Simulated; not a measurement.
# PrBi3H: a trial structure relaxed

Where does this trial cell of PrBi3H go when cell and atoms are let free?

Program: an electronic-structure code. Level of theory: DFT PBE, scalar-relativistic, plane waves, PAW; 4f electrons in the core of a trivalent norm-conserving potential. These are calculated values, not measurements.

2 further runs of the same task are left out: 1 that didn't finish, 1 set aside as unsound or not needed.

### 1 The starting structure

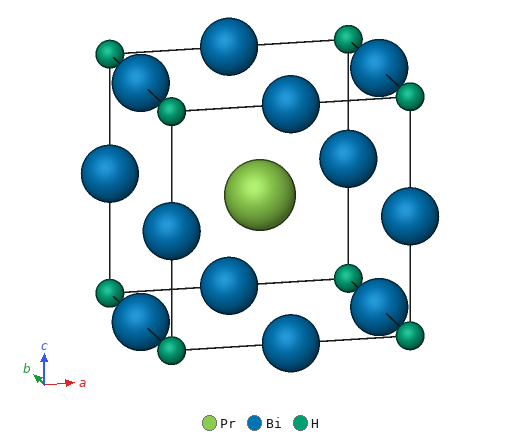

Start, viewed slightly off an axis; praseodymium green, bismuth blue, hydrogen teal. Atoms on the faces are drawn again on the opposite ones.

Coordinates:

```
Pr Bi H
1.0
     5.11590    0.00000    0.00000
     0.00000    5.11590    0.00000
     0.00000    0.00000    5.11590
Pr Bi H
1 3 1
Direct
  0.50000 0.50000 0.50000
  0.50000 0.00000 0.00000
  0.00000 0.50000 0.00000
  0.00000 0.00000 0.50000
  0.00000 0.00000 0.00000
```

A structure generator made this guess: random cell by space group and Wyckoff sites (Pm-3m, No. 221). Its size is a rough estimate.

### 2 Probe: one point on a coarse mesh

input.yaml reads:

```yaml
crystal:
  lattice:
    - [5.11589751, 0.0, 0.0]
    - [0.0, 5.11589751, 0.0]
    - [0.0, 0.0, 5.11589751]
  atoms:
    - { symbol: Pr, position: [0.5, 0.5, 0.5] }
    - { symbol: Bi, position: [0.5, 0.0, 0.0] }
    - { symbol: Bi, position: [0.0, 0.5, 0.0] }
    - { symbol: Bi, position: [0.0, 0.0, 0.5] }
    - { symbol: H, position: [0.0, 0.0, 0.0] }
basis:
  ecutwfc: 660
kpoints:
  mp_grid: { grid: [4, 4, 4] }
hamiltonian:
  xc: pbe
  pseudopotentials:
    kind: paw
    paw: { Pr: "pseudopotentials/pbe/nc/lanthanide_3plus/Pr.nc.paw" }
scf:
  occupations: { method: gaussian, width: 0.1 }
  lower_state_search: "off"
output:
  forces: true
  stress: true
  eigenvalues: true
```

Launch:

```sh
dft run input.yaml --threads 1 --pin off --max-ram 2560MiB --backend cpu --events-out ev --progress --plain --runs-dir out
```

The program printed, cut to the lines that bear on the results:

```text
[...]
SCF converged after 8 iterations
Free energy (F): -38208.649065 eV
[...]
E sigma→0 (E₀):  -38208.637438 eV
Entropy (-TS):   -0.023254 eV (-4.651 meV/atom)
Fermi energy:    11.677819 eV
[...]
--- Forces (eV/Å), atoms counted from 1 ---
  atom   1  Pr     0.00000000     0.00000000     0.00000000
  atom   2  Bi     0.00000000    -0.00000000     0.00000000
  atom   3  Bi     0.00000000    -0.00000000     0.00000000
  atom   4  Bi     0.00000000     0.00000000     0.00000000
  atom   5  H     -0.00000000    -0.00000000     0.00000000
[...]
--- Stress (GPa, compression-positive) ---
       -2.159561      -0.000000       0.000000
       -0.000000      -2.159561       0.000000
        0.000000      -0.000000      -2.159561
  P = ⅓ Tr σ = -2.1596 GPa (-21.596 kbar)
--- Band table (eV; the first three rows and the last of 10) ---
[...]
```

It took 4.8 s on 1 thread of Arm Neoverse V2, shared host; peak memory 0.41 GiB.

Read-out: pressure -2.2 GPa, largest force 0.00 eV/Å, gap on this mesh none (metal). A guess like this is first relaxed loosely on the coarse mesh.

### 3 A loose first relaxation

Edit input.yaml of step 2 so:

```diff
@@ -27 +27,6 @@
   eigenvalues: true
+relax:
+  adjacent_minimum: "off"
+  f_tol: 0.04
+  max_steps: 70
+  cell: { stress_tol: 0.4 }
```

Launch:

```sh
dft run input.yaml --threads 1 --pin off --max-ram 2560MiB --backend cpu --events-out ev --progress --plain --runs-dir out
```

The program printed:

```text
Warning: RAYON_NUM_THREADS=1 ignored (pool sized by the plan → 1); use --threads N
Pr: read from a norm-conserving record beside PAW files; such a site has no one-centre terms, and under a hybrid no exact exchange with its core (scaled_semilocal), whatever hamiltonian.pseudopotentials.frozen_core_exchange says
Engine: dft, aarch64-unknown-linux-gnu
Pseudopotentials: kind: paw
Pseudopotential: Pr, nc, valence charge 11, recommended cutoff 653.07327 eV (normal), <dir>
Pseudopotential: Bi, paw, valence charge 15, recommended cutoff 420 eV (normal), Bi.paw
Pseudopotential: H, paw, valence charge 1, recommended cutoff 420 eV (normal), H.paw
Functional definition: PBE
  parameter kappa = 0.804
  parameter beta = 0.06672455060314922
  exchange = pbe_x(kappa = kappa, mu = beta*pi^2/3)
  correlation = pbe_c(beta = beta)
Crystal: 5 atoms, lattice volume = 133.895 Å³
Basis set: ecut = 660 eV, 5137 PW (Γ), exchange–correlation on 90×90×90 points (8 copies of the dense FFT grid, shifted against one another)
Bands: 35, of which v1, the nominal top of the filled ones, is band 29 counted from 1 (28 counted from 0)
Symmetry: 48 space group operations
Space group: Pm-3m (ITA 221), of the structure as read, at distance tolerance 5.1e-5 Å
k-points: 10 of 64
Non-local potential: Pr, projectors of the file, l = 0: 2, l = 1: 2, l = 2: 2, l = 3: 1
Non-local potential: Bi, projectors of the file, l = 0: 2, l = 1: 2, l = 2: 2, l = 3: 2
Non-local potential: H, projectors of the file, l = 0: 2, l = 1: 1
PAW form: soft (Blöchl's): semilocal exchange-correlation on the pseudo side does not see the compensation charge
PAW one-centre angular grid: Bi, 590 points (default); XC on 64 Gauss nodes
PAW one-centre angular grid: H, 110 points (default); XC on 64 Gauss nodes
Initial density: superposition of atomic densities (chi_scale 0.1, normalization cell, long waves kept (reshape's long-wave potential 0.00 eV rms))
Initial wavefunctions: pseudopotential atomic-orbital guess
Functional: x = pbe(κ = 0.804, μ = 0.2195149727645171), c = pbe(β = 0.06672455060314922)
SCF iter   1: F=—  HF=-38210.664386 eV  |F-HF|=—  |Δ(HF+E_count)|=         —  Δρ=4.34e-2  dr2=1.03e1  ethr=3.10e-3  ⟨swp⟩=6.5  Hψ=1549  notcnv=0
preconditioner: auto → Kerker (q_TF=auto, 2.366 Å⁻¹)  [metal: Δε(μ)=0.030 eV  Ē_g=17.102 eV  σ=0.100 eV  W_gap=0.16  n_scr=26 (ndim 8)  ℏωp=23.8 eV  f_vac=0.000  D(μ)=5.34/eV (n_scr^D=32)]
SCF iter   2: F=—  HF=-38209.053084 eV  |F-HF|=—  |Δ(HF+E_count)|=    1.61e0  Δρ=1.72e-2  dr2=1.53e0  ethr=3.10e-3  ⟨swp⟩=3.9  Hψ=728  notcnv=0  defer=8
SCF iter   3: F=—  HF=-38208.699240 eV  |F-HF|=—  |Δ(HF+E_count)|=   3.54e-1  Δρ=5.76e-3  dr2=1.68e-1  ethr=2.69e-3  ⟨swp⟩=2.8  Hψ=505  notcnv=0  defer=8
SCF iter   4: F=—  HF=-38208.650057 eV  |F-HF|=—  |Δ(HF+E_count)|=   4.92e-2  Δρ=1.50e-3  dr2=5.51e-3  ethr=2.94e-4  ⟨swp⟩=2.1  Hψ=492  notcnv=0  defer=11
SCF iter   5: F=—  HF=-38208.649259 eV  |F-HF|=—  |Δ(HF+E_count)|=   7.98e-4  Δρ=4.65e-4  dr2=6.33e-4  ethr=9.66e-6  ⟨swp⟩=2.2  Hψ=451  notcnv=0  defer=10
SCF iter   6: F=—  HF=-38208.649130 eV  |F-HF|=—  |Δ(HF+E_count)|=   1.29e-4  Δρ=8.68e-5  dr2=1.24e-5  ethr=1.11e-6  ⟨swp⟩=2.0  Hψ=476  notcnv=0  defer=10
SCF iter   7: F=—  HF=-38208.649065 eV  |F-HF|=—  |Δ(HF+E_count)|=   6.50e-5  Δρ=2.43e-5  dr2=1.11e-6  ethr=2.18e-8  ⟨swp⟩=2.3  Hψ=612  notcnv=0  defer=10
SCF iter   8: F=-38208.649065 eV  HF=-38208.649065 eV  |F-HF|=3.75e-9  |Δ(HF+E_count)|=   1.94e-7  Δρ=7.12e-6  dr2=7.70e-8  ethr=1.75e-10  ⟨swp⟩=10.4  Hψ=1796  notcnv=0
SCF 1 converged in 8 iterations: F = -38208.649065 eV  dr2 = 7.70e-8
relax step   1: F+E_penalty+E_count = -38208.64906485 eV  Δ(F+E_penalty+E_count) = +0.000e0 eV  max|allowed force component| = 3.824e-29 eV/Å  Δτ_max = 0.0000 Å  P = -2.160 GPa  Ω = 133.895 Å³  (8 SCF iters, dr2 threshold 1.00e-7 eV, accepted)
Crystal: 5 atoms, lattice volume = 124.171 Å³
Basis set: ecut = 660 eV, 4801 PW (Γ), exchange–correlation on 90×90×90 points (8 copies of the dense FFT grid, shifted against one another)
Initial density: handed on by an earlier stage of this run
Initial wavefunctions: those handed on with the density
iter 1 solved again at ethr=1.16e-4 eV; its pass at ethr=3.10e-3 eV (dr2=6.59e-2 eV) is discarded
SCF iter   1: F=—  HF=-38208.682633 eV  |F-HF|=—  |Δ(HF+E_count)|=         —  Δρ=3.78e-3  dr2=6.92e-2  ethr=1.16e-4  ⟨swp⟩=2.2  Hψ=2028  notcnv=0
preconditioner: auto → Kerker (q_TF=auto, 2.396 Å⁻¹)  [metal: Δε(μ)=0.078 eV  Ē_g=18.208 eV  σ=0.100 eV  W_gap=0.39  n_scr=26 (ndim 8)  ℏωp=24.7 eV  f_vac=0.000  D(μ)=3.86/eV (n_scr^D=26)]
SCF iter   2: F=—  HF=-38208.671062 eV  |F-HF|=—  |Δ(HF+E_count)|=   1.16e-2  Δρ=2.22e-3  dr2=2.47e-2  ethr=1.16e-4  ⟨swp⟩=1.6  Hψ=363  notcnv=0
SCF iter   3: F=—  HF=-38208.664500 eV  |F-HF|=—  |Δ(HF+E_count)|=   6.56e-3  Δρ=3.18e-4  dr2=2.08e-4  ethr=4.34e-5  ⟨swp⟩=2.2  Hψ=402  notcnv=0
SCF iter   4: F=—  HF=-38208.664390 eV  |F-HF|=—  |Δ(HF+E_count)|=   1.10e-4  Δρ=1.03e-4  dr2=1.18e-5  ethr=3.65e-7  ⟨swp⟩=2.1  Hψ=472  notcnv=0
SCF iter   5: F=—  HF=-38208.664393 eV  |F-HF|=—  |Δ(HF+E_count)|=   3.39e-6  Δρ=1.79e-5  dr2=5.54e-7  ethr=2.07e-8  ⟨swp⟩=2.1  Hψ=513  notcnv=0
SCF iter   6: F=-38208.664393 eV  HF=-38208.664393 eV  |F-HF|=6.48e-9  |Δ(HF+E_count)|=   3.50e-8  Δρ=4.93e-6  dr2=2.80e-8  ethr=8.77e-10  ⟨swp⟩=6.5  Hψ=1565  notcnv=0
SCF 2 converged in 6 iterations: F = -38208.664393 eV  dr2 = 2.80e-8
relax step   2: F+E_penalty+E_count = -38208.66439322 eV  Δ(F+E_penalty+E_count) = -1.533e-2 eV  max|allowed force component| = 1.472e-29 eV/Å  Δτ_max = 0.0000 Å  P = +1.938 GPa  Ω = 124.171 Å³  energy of the carried Pulay correction = +1.088e-4 eV  (6 SCF iters, dr2 threshold 5.00e-7 eV, accepted)
Crystal: 5 atoms, lattice volume = 128.587 Å³
Basis set: ecut = 660 eV, 4945 PW (Γ), exchange–correlation on 90×90×90 points (8 copies of the dense FFT grid, shifted against one another)
iter 1 solved again at ethr=3.19e-5 eV; its pass at ethr=3.10e-3 eV (dr2=1.82e-2 eV) is discarded
SCF iter   1: F=—  HF=-38208.692843 eV  |F-HF|=—  |Δ(HF+E_count)|=         —  Δρ=1.88e-3  dr2=1.85e-2  ethr=3.19e-5  ⟨swp⟩=1.5  Hψ=1993  notcnv=0
preconditioner: auto → Resta (q_TF=auto, 2.382 Å⁻¹)  ε∞=2.8  [insulator: Δε(μ)=0.262 eV  Ē_g=18.310 eV  σ=0.100 eV  W_gap=0.57  n_scr=26 (ndim 8)  ℏωp=24.3 eV  f_vac=0.000  D(μ)=4.72/eV (n_scr^D=32)  ε∞_Penn≈2.8]
SCF iter   2: F=—  HF=-38208.688506 eV  |F-HF|=—  |Δ(HF+E_count)|=   4.34e-3  Δρ=6.73e-4  dr2=5.86e-4  ethr=3.19e-5  ⟨swp⟩=2.0  Hψ=400  notcnv=0
SCF iter   3: F=—  HF=-38208.688353 eV  |F-HF|=—  |Δ(HF+E_count)|=   1.52e-4  Δρ=2.25e-4  dr2=6.30e-5  ethr=1.03e-6  ⟨swp⟩=2.0  Hψ=432  notcnv=0
SCF iter   4: F=—  HF=-38208.688332 eV  |F-HF|=—  |Δ(HF+E_count)|=   2.10e-5  Δρ=6.57e-5  dr2=4.02e-6  ethr=1.11e-7  ⟨swp⟩=2.0  Hψ=411  notcnv=0
SCF iter   5: F=-38208.688333 eV  HF=-38208.688333 eV  |F-HF|=5.38e-8  |Δ(HF+E_count)|=   8.17e-7  Δρ=9.44e-6  dr2=1.14e-7  ethr=8.77e-10  ⟨swp⟩=7.2  Hψ=1780  notcnv=0
SCF 3 converged in 5 iterations: F = -38208.688333 eV  dr2 = 1.14e-7
relax step   3: F+E_penalty+E_count = -38208.68833317 eV  Δ(F+E_penalty+E_count) = -2.394e-2 eV  max|allowed force component| = 3.770e-29 eV/Å  Δτ_max = 0.0000 Å  P = -0.133 GPa  Ω = 128.587 Å³  energy of the carried Pulay correction = +5.836e-5 eV  (5 SCF iters, dr2 threshold 5.00e-7 eV, accepted)
Initial wavefunctions: pseudopotential atomic-orbital guess (no wavefunctions were taken with the density)
iter 1 solved again at ethr=7.96e-8 eV; its pass at ethr=3.10e-3 eV (dr2=4.54e-5 eV) is discarded
SCF iter   1: F=—  HF=-38208.688317 eV  |F-HF|=—  |Δ(HF+E_count)|=         —  Δρ=1.36e-5  dr2=1.20e-7  ethr=7.96e-8  ⟨swp⟩=3.6  Hψ=2608  notcnv=0
preconditioner: auto → Resta (q_TF=auto, 2.382 Å⁻¹)  ε∞=2.8  [insulator: Δε(μ)=0.232 eV  Ē_g=18.268 eV  σ=0.100 eV  W_gap=0.53  n_scr=26 (ndim 8)  ℏωp=24.3 eV  f_vac=0.000  D(μ)=4.52/eV (n_scr^D=32)  ε∞_Penn≈2.8]
SCF iter   2: F=—  HF=-38208.688267 eV  |F-HF|=—  |Δ(HF+E_count)|=   4.99e-5  Δρ=7.73e-6  dr2=4.67e-8  ethr=2.10e-10  ⟨swp⟩=2.0  Hψ=625  notcnv=0
SCF iter   3: F=-38208.688267 eV  HF=-38208.688267 eV  |F-HF|=1.88e-9  |Δ(HF+E_count)|=   5.23e-8  Δρ=1.89e-6  dr2=3.01e-9  ethr=5.61e-12  ⟨swp⟩=4.9  Hψ=1831  notcnv=0
SCF 4 converged in 3 iterations: F = -38208.688267 eV  dr2 = 3.01e-9
relax step   4: F+E_penalty+E_count = -38208.68826727 eV  Δ(F+E_penalty+E_count) = +6.590e-5 eV  max|allowed force component| = 3.751e-29 eV/Å  Δτ_max = 0.0000 Å  P = -0.132 GPa  Ω = 128.587 Å³  stress off target by 1.32e-1 GPa  SCF on the basis re-selected at this cell (its energy is not comparable with the rows above)  (3 SCF iters)
basis re-selected at this cell: Δ(F+E_penalty+E_count) = +6.590e-5 eV, ΔP = +0.001 GPa vs the last step (what re-selecting the basis moved, of the pressure what is left beyond the Pulay correction that the steps carried, after the strain that the cell walked since its last selection, with what the two solves' SCF thresholds leave and, on support functions, any second-order correction that the steps lacked; it is no measure of the basis error at this ecutwfc). This SCF's stress stands 1.32e-1 GPa from its target on what of the cell is left free (relax.cell.stress_tol is 4.00e-1 GPa) and its largest allowed force component is 3.75e-29 eV/Å (relax.f_tol is 4.00e-2 eV/Å): within both
SCF converged after 3 iterations
Free energy (F): -38208.688267 eV
Harris-Foulkes:  -38208.688267 eV  (|F-HF|=1.88e-9)
Internal energy: -38208.665681 eV  (E = F + TS)
E sigma→0 (E₀):  -38208.676974 eV
Entropy (-TS):   -0.022586 eV (-4.517 meV/atom)
Fermi energy:    12.316553 eV
--- Per-component energies (eV) ---
  E_band       = -296.532773
  E_kinetic    = 1153.125287
  E_local      = -4706.056859  (includes V_loc(G=0)·N_el)
  E_nonlocal   = 1741.916979
  E_hartree    = 1496.189249
  E_xc         = -696.419813
  E_vxc        = -619.322496  (∫ρ·V_xc dr)
  E_paw        = -31989.886816  (= ΣΔE_a)
  E_vpaw       = -858.571250  (= ΣTr[D̂ρ^β])
  E_aug_tail   = -0.000099  (compensation charges beyond the density's cutoff)
  E_ewald      = -5207.533609
  E_smearing   = -0.022586  (= −TS)
  E_closure    = 0.000000  (closes the sum)
  Σ components = -38208.688267   (vs F -38208.688267, Δ=0.00e0)
--- Forces (eV/Å), atoms counted from 1 ---
  atom   1  Pr     0.00000000     0.00000000     0.00000000
  atom   2  Bi    -0.00000000    -0.00000000     0.00000000
  atom   3  Bi     0.00000000    -0.00000000    -0.00000000
  atom   4  Bi     0.00000000    -0.00000000    -0.00000000
  atom   5  H      0.00000000     0.00000000    -0.00000000
  max |Σ_I F_I| component: 4.38e-29 eV/Å
--- Stress (GPa, compression-positive) ---
       -0.131967       0.000000      -0.000000
        0.000000      -0.131967      -0.000000
       -0.000000      -0.000000      -0.131967
  P = ⅓ Tr σ = -0.1320 GPa (-1.320 kbar)
--- Band table (eV; the first three rows and the last of 10) ---
  k-point 0: bands = ["-25.2656", "-11.1403", "-11.0999", "-11.0999", "-11.0999", "-11.0130", "-11.0130", "-10.9189", "-10.9189", "-10.9123", "-10.9123", "-10.9123", "-10.8979", "-10.8979", "-10.8979", "-10.8137", "-7.1754", "-7.1754", "-7.1754", "-1.1554", "2.1873", "2.1873", "8.1866", "8.1866", "8.1866", "9.0578", "12.0894", "12.0894", "12.0894", "12.5423", "12.5423", "12.9206", "12.9206", "12.9206", "14.2854"]
  k-point 1: bands = ["-25.2651", "-11.1246", "-11.0983", "-11.0736", "-11.0736", "-11.0275", "-11.0125", "-10.9408", "-10.9408", "-10.9177", "-10.9123", "-10.9052", "-10.9008", "-10.9008", "-10.8995", "-10.8264", "-7.2009", "-7.1660", "-7.1660", "-0.8212", "1.5882", "2.2494", "7.8168", "8.3184", "8.3184", "10.1177", "10.2786", "11.0862", "11.0862", "12.6071", "12.9792", "13.3969", "13.4645", "13.4645", "14.7591"]
  k-point 2: bands = ["-25.2647", "-11.1017", "-11.0967", "-11.0491", "-11.0121", "-11.0103", "-11.0103", "-11.0066", "-11.0066", "-10.9166", "-10.9123", "-10.9035", "-10.9035", "-10.9011", "-10.8837", "-10.8469", "-7.2258", "-7.1566", "-7.1566", "-0.2195", "0.7407", "2.3150", "8.0526", "8.4503", "8.4503", "9.5254", "9.7240", "10.7130", "10.7130", "12.7831", "12.7831", "13.0421", "13.5609", "14.4447", "16.2910"]
  k-point 9: bands = ["-25.2635", "-11.0787", "-11.0787", "-11.0787", "-11.0132", "-11.0132", "-11.0132", "-11.0010", "-11.0010", "-11.0010", "-10.9424", "-10.8797", "-10.8797", "-10.8496", "-10.8496", "-10.8496", "-7.2030", "-7.2030", "-7.2030", "1.0840", "1.0840", "1.0840", "4.4540", "8.1167", "8.1167", "8.1167", "13.0332", "13.9230", "13.9230", "13.9230", "13.9706", "13.9706", "14.3146", "14.9407", "14.9407"]
--- Relaxed structure (3 steps of the walk, 3 accepted, 1 SCFs on fresh bases) ---
  F+E_penalty+E_count = -38208.68826727 eV   max|allowed force component| = 3.751e-29 eV/Å   (the final SCF, on the basis selected at the relaxed cell)
  cell:  # Å, volume = 128.5875 Å³
    - [5.0473825532300856, -1.0913603018194335e-33, -5.135813185032627e-34]
    - [-1.3481509610710651e-33, 5.0473825532300856, 0.0]
    - [-5.135813185032627e-34, 0.0, 5.0473825532300856]
  atoms:
    - { symbol: Pr, position: [0.5, 0.5, 0.5] }
    - { symbol: Bi, position: [0.5, -2.9803070455246445e-36, 6.274330622155993e-37] }
    - { symbol: Bi, position: [2.509732249019855e-36, 0.5, 6.2743306220417956e-37] }
    - { symbol: Bi, position: [-3.7645983730447506e-36, 9.411495933028457e-37, 0.5] }
    - { symbol: H, position: [1.7254409200035145e-36, -2.980307045478984e-36, -9.411495932948568e-37] }
```

It took 19 s on 1 thread of Arm Neoverse V2, shared host; peak memory 0.43 GiB.

Step by step:

| step | E - E(step 1) (eV/cell) | largest force component (eV/Å) | pressure (GPa) | volume (Å³) |
| --- | --- | --- | --- | --- |
| 1 | 0.0000 | 0.0000 | -2.16 | 133.90 |
| 2 | -0.0153 | 0.0000 | 1.94 | 124.17 |
| 3 | -0.0393 | 0.0000 | -0.13 | 128.59 |
| 4 | -0.0392 | 0.0000 | -0.13 | 128.59 |

Step 1 is the start. Step 4 repeats the geometry before it on a plane-wave basis chosen anew for that cell, so its energy need not be comparable with the rows above.

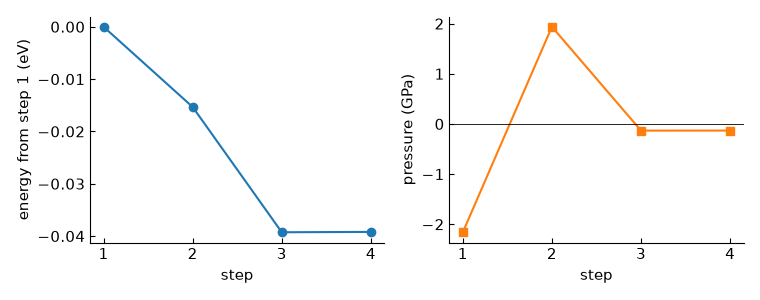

Energy and pressure along the relaxation.

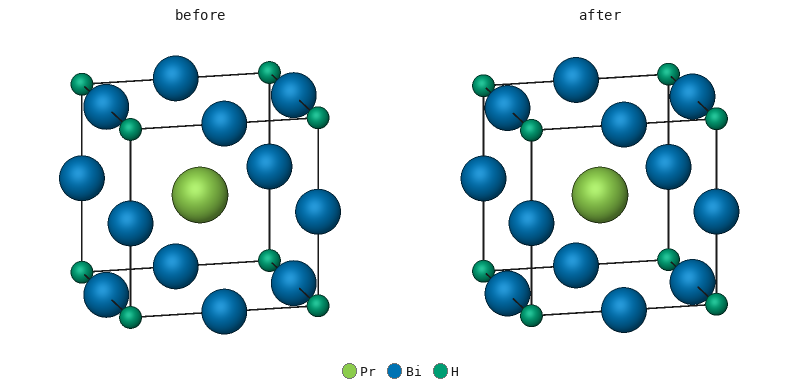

Before and after, at one scale. The change is too small to see at this scale.

|  | before | after | change |
| --- | --- | --- | --- |
| a (Å) | 5.116 | 5.047 | -1.3 % |
| b (Å) | 5.116 | 5.047 | -1.3 % |
| c (Å) | 5.116 | 5.047 | -1.3 % |
| volume (Å³/atom) | 26.78 | 25.72 | -4.0 % |
| shortest distance (Å) | 2.558 | 2.524 | -1.3 % |
| space group (0.01 Å) | Pm-3m | Pm-3m | same |

Forces and stress were held to the start's 48 operations: a distortion of lower symmetry was not tested.

(Part 1 of 2 ends here.)
